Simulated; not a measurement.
# Which axis? Three views of In₃GaAs₄

In₃GaAs₄ in the orthorhombic space group Amm2; a = 4.240 Å, b = 8.487 Å and c = 12.017 Å. Cell and atoms were relaxed with r²SCAN.

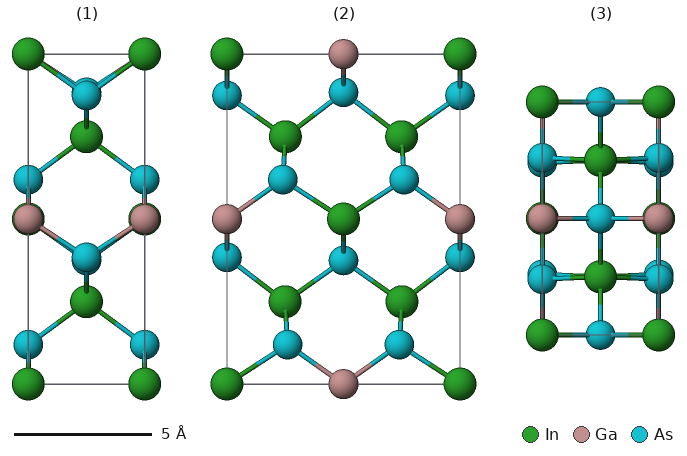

**Panel (1) looks down which axis?** Down b: its outline is spanned by a and c (4.24 by 12.02 Å), which the scale bar confirms.

**Panel (2) looks down which axis?** Down a: its outline is spanned by b and c (8.49 by 12.02 Å), which the scale bar confirms.

**Panel (3) looks down which axis?** Down c: its outline is spanned by a and b (4.24 by 8.49 Å), which the scale bar confirms.

Atoms that lie behind one another merge in such a view: the 36 balls drawn show at 23 places down a, 16 places down b and 19 places down c.

The structure was constructed for the calculation and doesn't come from an experiment.

Measured cost: 7.1 min on 4 threads of Intel Xeon at 2.50GHz (Skylake/Cascade Lake), shared host (cell relaxation, r2SCAN, In3GaAs4, 8 atoms, k-mesh 8×6×6, cutoff 500 eV).
